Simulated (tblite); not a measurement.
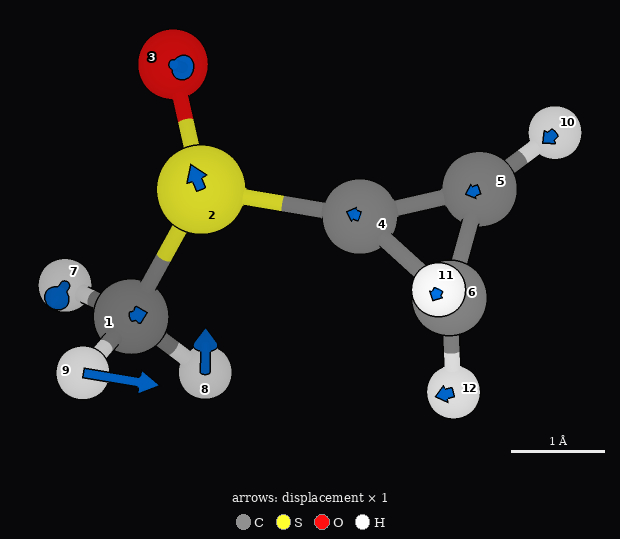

This is a relaxation of C₄H₆OS. The starting structure is drawn; blue arrows show the displacements, at their true length. The two geometries are superimposed by the best rigid fit.

A ball-and-stick model, seen at a tilt.

The calculation used tblite 0.8.0, GFN2-xTB geometry optimisation, gas phase. 

**What happened in the run?**

Over 81 geometry steps the energy falls by 1.123 eV. The largest move after the best rigid fit is that of H9, 0.86 Å. Largest moves by element: H 0.86 Å, O 0.47 Å, S 0.31 Å, C 0.28 Å. Near-neighbour distances that change, for instance: C1–S2 1.784 → 1.857 Å, S2–O3 1.517 → 1.459 Å, C1–H9 1.128 → 1.084 Å, C5–H10 1.096 → 1.061 Å. Among the angles between lasting bonds that change: C1–S2–C4 112.0° → 92.6°, C4–C6–H11 111.3° → 119.8°, C4–C6–H12 111.3° → 119.3°. Groups turn about C1–S2 by about 50°.

Run time: the GFN2-xTB geometry optimisation behind this (12 atoms in its input) took 0.39 s of wall time on one thread of Arm Neoverse V1, with a peak memory of 0.18 GiB. The host was shared with other jobs, which can slow a run.
